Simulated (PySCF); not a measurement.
## CH8AsGa: core-level calculation

System: CH8AsGa, SMILES [CH3][GaH2-][AsH3+].
Method: delta-SCF UKS SCAN, pcX-2 on the ionised atom, pcseg-1 elsewhere, non-relativistic (PySCF 2.14.0).

It belongs to a series of runs on one base structure; here: no relativity. Figures and captions count atoms from 1; the log counts them from 0 in places.

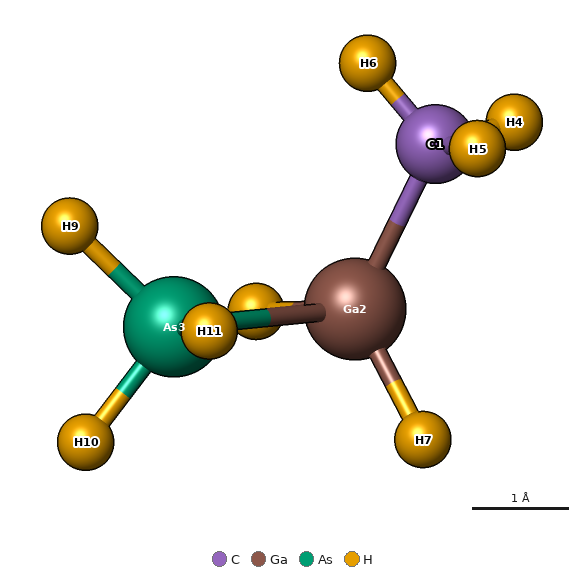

*The input geometry (ball-and-stick view, seen at a tilt; atoms are numbered from 1 in the order of the input). Sticks mark near contacts.*

Bond lengths as drawn: As–Ga 2.67 Å, As–H 1.51 Å, C–Ga 1.98 Å, C–H 1.10 Å and Ga–H 1.58 Å.

## Input
```
{"job": {"kind": "xps", "x2c": false}, "charge": 0, "multiplicity": 1}
C     -1.788775     0.511908     0.082844
Ga    -0.577764    -0.969619    -0.441655
As     1.781115     0.126800     0.181765
H     -2.830620     0.209348    -0.115128
H     -1.600311     1.426154    -0.500831
H     -1.716385     0.755784     1.153730
H     -0.223163    -1.175434    -1.969827
H     -0.393132    -2.203406     0.532481
H      2.101267     0.535659     1.603223
H      3.051050    -0.655557    -0.067442
H      2.235493     1.413100    -0.474771
```

The first line tells a small driver script what to run in PySCF; the rest is the geometry in Å.

Machine: 1 CPU thread, shared host.

Launched with:
```bash
OMP_NUM_THREADS=1 python <driver script> task.json out
```

## Log
```
ground state, core basis on atom 0 (C), 139 functions
  cycle   1  E = -4203.26741941  |g| = 4.79e-01
  cycle   2  E = -4203.20231691  |g| = 6.66e-01
  cycle   3  E = -4203.32628245  |g| = 7.94e-02
  cycle   4  E = -4203.32818537  |g| = 1.66e-02
  cycle   5  E = -4203.32826316  |g| = 5.31e-03
  cycle   6  E = -4203.32827503  |g| = 2.29e-03
  cycle   7  E = -4203.32827864  |g| = 3.56e-04
  E(ground) = -4203.48661995 Eh
hole in C 1s of atom 0
  cycle   1  E = -4192.12077382  |g| = 1.50e+00
  cycle   2  E = -4191.54554210  |g| = 1.74e+00
  cycle   3  E = -4192.66400668  |g| = 2.92e-01
  cycle   4  E = -4192.69735763  |g| = 5.69e-02
  cycle   5  E = -4192.69870637  |g| = 1.92e-02
  cycle   6  E = -4192.69893969  |g| = 6.22e-03
  cycle   7  E = -4192.69897012  |g| = 1.48e-03
  cycle   8  E = -4192.69897172  |g| = 6.39e-04
  cycle   9  E = -4192.69897451  |g| = 1.90e-04
  E(ion) = -4192.85639509 Eh   <S^2> = 0.7681   hole on atom = 1.000   binding energy = 289.263 eV
```

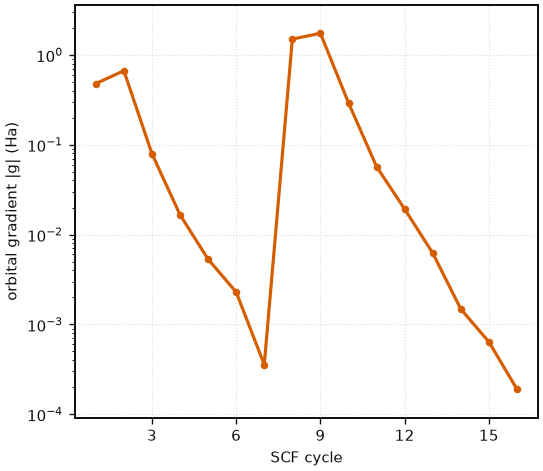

*Convergence of the self-consistent field: orbital gradient |g| against the SCF cycle.*

All cycles printed in the log are drawn one after another.

## Results in brief

```json
{"quantity": "outcome", "value": "converged"}
{"quantity": "wall time", "value": "5.5 s"}
{"quantity": "peak memory", "value": "0.39 GiB"}
```

Hardware used: one thread of Arm Neoverse V1. The machine was shared with other jobs.
